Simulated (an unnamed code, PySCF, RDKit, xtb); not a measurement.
**Isomers of GaSi2NH6Cl2, a sample narrowed down**

A sample of isomers of GaSi2NH6Cl2 is drawn. Aim: find which of them has the lowest free energy at 298.15 K, then its properties. The sample is small against all isomers, and the most stable one of this formula need not be in it. One structure proposed beforehand is put among the starts (marked given), to see whether the search confirms or beats it.

Plan: many cheap relaxations first (GFN2-xTB), then density-functional screening, relaxation at PBE0-D4/def2-SVP, vibrations (at GFN2-xTB) and a final energy. The numbers are computed, not measured.

6 further runs of the same task are left out: 6 set aside as unsound or not needed.

### 1 Candidates

Isomers were drawn by moving bonds and hydrogen atoms under normal valences; this is a sample, not all of them. O–O, O–halogen and N–halogen bonds and N–N–N chains are not drawn. That gives 12 candidates. 14 further drawn patterns joined in a later round (c211, c425, c888, c706, c797, c598, c951, c857 and others).

```csv
label,SMILES,spin
c030,[SiH3][N]([SiH3])[Ga]([Cl])[Cl],singlet
c057,Cl[SiH2][SiH2][NH][GaH][Cl],singlet
c174,[SiH3][N]([GaH2])[SiH](Cl)Cl,singlet
c389,N[SiH2][Si@H](Cl)[GaH][Cl],singlet
c474,N[Si@H]([SiH3])[Ga]([Cl])[Cl],singlet
c541,[SiH3][SiH2][NH][Ga]([Cl])[Cl],singlet
c576,[SiH3][N]([SiH2]Cl)[GaH][Cl],singlet
c657,N[Si@H]([SiH2]Cl)[GaH][Cl],singlet
c738,Cl[SiH2]N[SiH2][GaH][Cl],singlet
c955,N[SiH2][SiH2][Ga]([Cl])[Cl],singlet
c967,[SiH3][Ga]([Cl])[NH][SiH2]Cl,singlet
c969,[SiH3][Si@H](Cl)[NH][GaH][Cl],singlet
```

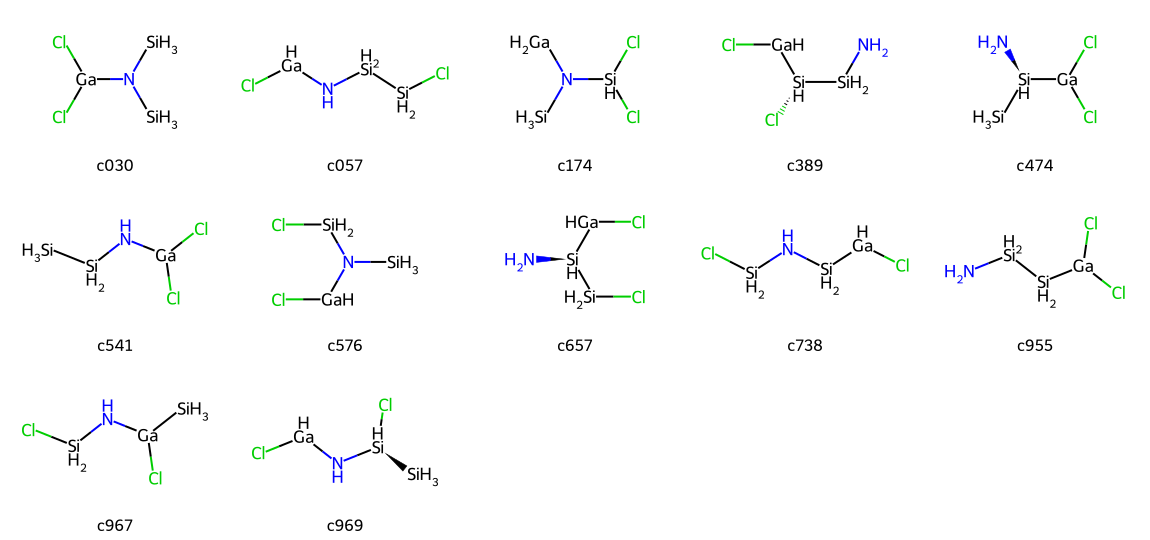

Structural formulas of the candidates.

Candidates are built by distance geometry, with a force field where one applies, in up to four conformers (letters a to d).

### 2 Search with GFN2-xTB

All 71 starts are relaxed the same way. One of them, c223b (drawn by moving bonds of c738a, generation 2, embedded by distance geometry), in full:

File start.xyz:

```xyz
12
c223b
Cl    -0.869726    -1.816343    -1.193756
Cl     3.517236     0.021089     1.753450
Ga     0.935662    -0.255655    -0.623114
N     -1.596618     1.689472     0.903954
Si     0.114791     1.804132     0.464871
Si     2.125088    -1.325658     1.094898
H     -2.234706     2.110120     0.190932
H     -1.740500     2.288328     1.790366
H      0.396758     2.536723    -0.746571
H      0.935767     2.312206     1.589262
H      2.790360    -2.499983     0.480134
H      1.237713    -1.794743     2.128829
```

The run is started by

```bash
$ xtb start.xyz --gfn 2 --opt
```

Output, shortened:

```text
* xtb version 6.7.1
[...]
          :  # basis functions                  60          :
[...]
          :  # electrons                        36          :
[...]
          :  Hamiltonian                  GFN2-xTB          :
[...]
          :  net charge                          0          :
          :  unpaired electrons                  0          :
[...]
   *** convergence criteria satisfied after 15 iterations ***
[...]
   *** GEOMETRY OPTIMIZATION CONVERGED AFTER 68 ITERATIONS ***
[...]
   *** convergence criteria satisfied after 3 iterations ***
[...]
         ::                     SUMMARY                     ::
         :::::::::::::::::::::::::::::::::::::::::::::::::::::
         :: total energy             -19.893754372560 Eh    ::
         :: gradient norm              0.000185515694 Eh/a0 ::
         :: HOMO-LUMO gap              2.936443384133 eV    ::
         ::.................................................::
         :: SCC energy               -19.989904037408 Eh    ::
         :: -> isotropic ES            0.048677759177 Eh    ::
         :: -> anisotropic ES         -0.004383304080 Eh    ::
         :: -> anisotropic XC         -0.007881208155 Eh    ::
         :: -> dispersion             -0.010893061390 Eh    ::
         :: repulsion energy           0.096149664849 Eh    ::
         :: add. restraining           0.000000000000 Eh    ::
         :: total charge              -0.000000000000 e     ::
         :::::::::::::::::::::::::::::::::::::::::::::::::::::
[...]
        18        2.0000           -0.3645612              -9.9202 (HOMO)
        19                         -0.2566489              -6.9838 (LUMO)
[...]
          | TOTAL ENERGY              -19.893754372560 Eh   |
          | GRADIENT NORM               0.000185515694 Eh/α |
          | HOMO-LUMO GAP               2.936443384133 eV   |
           -------------------------------------------------
[...]
```

### 3 Distinct minima at GFN2-xTB

71 of the 71 relaxations converged; the search merged 19 into others by its test of bonds and energy. 52 distinct structures remain, the lowest 22 here:

```csv
label,start,SMILES after,spin,energy (kcal/mol),note
c576b,drawn,[SiH3][N]1[SiH2][Cl][GaH]1[Cl] ‡,singlet,0.0,bonds changed
c030a,given,[SiH3][N]([SiH3])[Ga]([Cl])[Cl],singlet,5.7,
c738b,drawn,[Cl][GaH]1[SiH2][NH][SiH2][Cl]1 ‡,singlet,7.4,bonds changed
c967d,drawn,[SiH3][Ga]1([Cl])[NH][SiH2][Cl]1 ‡,singlet,10.3,bonds changed
c967b,drawn,[SiH3][Ga]1([Cl])[NH][SiH2][Cl]1 ‡,singlet,10.5,bonds changed
c211b,drawn,[SiH3][NH][SiH][GaH]([Cl])[Cl] ‡,singlet,14.5,bonds changed
c425a,drawn,[Cl][SiH2][N]1[SiH2][Cl][GaH2]1 ‡,singlet,18.8,bonds changed
c057b,drawn,[Cl][GaH]1[NH][SiH2][SiH2][Cl]1 ‡,singlet,20.4,bonds changed
c057c,drawn,[Cl][GaH]1[NH][SiH2][SiH2][Cl]1 ‡,singlet,20.7,bonds changed
c576d,drawn,[SiH3][N]([SiH2]Cl)[GaH][Cl],singlet,21.7,
c576a,drawn,[SiH3][N]([SiH2]Cl)[GaH][Cl],singlet,21.8,
c955a,drawn,N[SiH2][SiH2][Ga]([Cl])[Cl],singlet,22.4,
c709a,drawn,[SiH3][NH][Si]1[Cl][GaH2]1[Cl] ‡,singlet,23.7,bonds changed
c174c,drawn,[SiH3][N]1[GaH2][Cl][SiH]1[Cl] ‡,singlet,24.8,bonds changed
c738a,drawn,Cl[SiH2]N[SiH2][GaH][Cl],singlet,26.0,
c969a,drawn,[SiH3][SiH]1[NH][GaH]([Cl])[Cl]1 ‡,singlet,26.1,bonds changed
c797a,drawn,[SiH3][NH][Ga]1([Cl])[SiH2][Cl]1 ‡,singlet,26.3,bonds changed
c738c,drawn,Cl[SiH2]N[SiH2][GaH][Cl],singlet,26.4,
c969b,drawn,[SiH3][SiH]1[NH][GaH]([Cl])[Cl]1 ‡,singlet,26.6,bonds changed
c967c,drawn,[SiH3][Ga]([Cl])[NH][SiH2]Cl,singlet,27.1,
c955d,drawn,N[SiH2][SiH2][Ga]([Cl])[Cl],singlet,27.5,
c715b,drawn,[NH2][SiH][Ga]([SiH3])([Cl])[Cl] ‡,singlet,29.0,bonds changed
```

‡ marks the bonded skeleton alone, with all bonds drawn single: no Lewis structure was assigned that passes a check against the bond lengths.

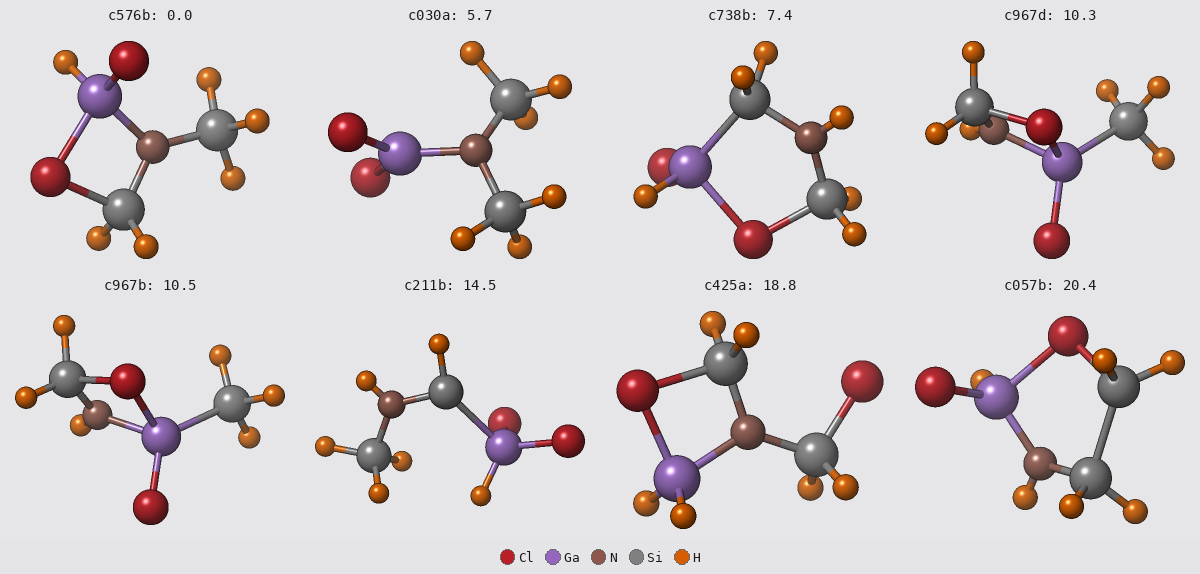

The 8 lowest minima that did not fall apart, with their GFN2-xTB energies in kcal/mol.

### 4 Second filter: single points

A choice of the minima (the low ones first, few conformers of a pattern, up to a cap) and the lowest that fell apart get a single point at r2SCAN-D4/def2-SVP on the tight-binding geometry, and one at HF/STO-3G for comparison. Some singlets are also tried as triplets at the same geometry (label ending in t). Within 30 kcal/mol but not screened, among others: c576a, c955a, c709a, c174c, c738a, c969a, c797a, c738c, c969b, c967c and 7 more. The first, c030a:

File input.yaml:

```yaml
crystal:
  periodic: [false, false, false]
  atoms:
    - symbol: Cl
      position_ang: [-1.971280, 2.091040, -1.551750]
    - symbol: Cl
      position_ang: [-2.521470, 1.378880, 1.968910]
    - symbol: Ga
      position_ang: [-1.448540, 1.112570, 0.211630]
    - symbol: N
      position_ang: [0.025930, -0.048070, 0.267250]
    - symbol: Si
      position_ang: [-0.311640, -1.693080, -0.189160]
    - symbol: Si
      position_ang: [1.577350, 0.715670, 0.068070]
    - symbol: H
      position_ang: [-0.261950, -1.867940, -1.649000]
    - symbol: H
      position_ang: [-1.683730, -1.955560, 0.292640]
    - symbol: H
      position_ang: [0.692790, -2.519800, 0.476940]
    - symbol: H
      position_ang: [1.442660, 2.029490, 0.733130]
    - symbol: H
      position_ang: [2.550730, -0.156630, 0.722530]
    - symbol: H
      position_ang: [1.909150, 0.913420, -1.351200]
basis:
  gaussian:
    orbitals: def2-SVP
hamiltonian:
  xc: r2scan
  dispersion: d4
scf:
  lower_state_search: off
output: {orbitals: {seedname: orbitals}}
```

The run is started by

```bash
$ dft run input.yaml --threads 2 --pin off --max-ram 6090MiB --events-out events.jsonl --progress --plain --runs-dir runs
```

Output, shortened:

```text
Warning: RAYON_NUM_THREADS=2 ignored (pool sized by the plan → 2); use --threads N
Functional definition: r2SCAN
  name "r2SCAN"
[...]
1657 factors; their error is unknown
[...]
mean field -94745.90696537 eV, -3481.8478598948 hartree, gradient 3.2e-6 eV, S^2 0.000000; 0 other end points of the search recorded, 0 dependent functions left out
reference -94745.90697807 eV, -3481.8478603617 hartree; 53, 53 occupied and 95, 95 virtual orbitals, 1657 factors
Total energy: -94746.01924970 eV, -3481.8519862680 hartree
Checks for a lower state left out: stability, starts, cluster_reference, orbital_swaps, neighbouring_geometries, increment
```

It took 4.5 s on 2 threads of Arm Neoverse V1, shared host; peak memory 0.22 GiB.

Relative energies in kcal/mol, each column from its lowest structure that stays in one piece:

```csv
label,SMILES,spin,GFN2-xTB,HF/STO-3G,r2SCAN-D4/def2-SVP
c576d,[SiH3][N]([SiH2]Cl)[GaH][Cl],singlet,21.7,2.9,0.0
c030a,[SiH3][N]([SiH3])[Ga]([Cl])[Cl],singlet,5.7,0.0,1.8
c576b,[SiH3][N]1[SiH2][Cl][GaH]1[Cl] ‡,singlet,0.0,7.6,3.9
c738b,[Cl][GaH]1[SiH2][NH][SiH2][Cl]1 ‡,singlet,7.4,6.8,8.0
c425a,[Cl][SiH2][N]1[SiH2][Cl][GaH2]1 ‡,singlet,18.8,21.7,10.2
c967b,[SiH3][Ga]1([Cl])[NH][SiH2][Cl]1 ‡,singlet,10.5,16.6,10.5
c967d,[SiH3][Ga]1([Cl])[NH][SiH2][Cl]1 ‡,singlet,10.3,16.8,10.8
c057b,[Cl][GaH]1[NH][SiH2][SiH2][Cl]1 ‡,singlet,20.4,7.8,16.8
c057c,[Cl][GaH]1[NH][SiH2][SiH2][Cl]1 ‡,singlet,20.7,9.0,18.5
c211b,[SiH3][NH][SiH][GaH]([Cl])[Cl] ‡,singlet,14.5,18.0,27.8
c030at,[SiH3][N]([SiH3])[Ga]([Cl])[Cl],triplet,–,–,107.4
c576bt,[SiH3][N]1[SiH2][Cl][GaH]1[Cl] ‡,triplet,–,–,111.0
c576dt,[SiH3][N]([SiH2]Cl)[GaH][Cl],triplet,–,–,112.8
```

‡ marks the bonded skeleton alone, with all bonds drawn single: no Lewis structure was assigned that passes a check against the bond lengths.

Measured from c576d, GFN2-xTB misplaces c211b by 35 kcal/mol against r2SCAN-D4/def2-SVP, so minima dropped on its energies alone could hide the lowest isomer.

(Continued in part 2 of 3.)
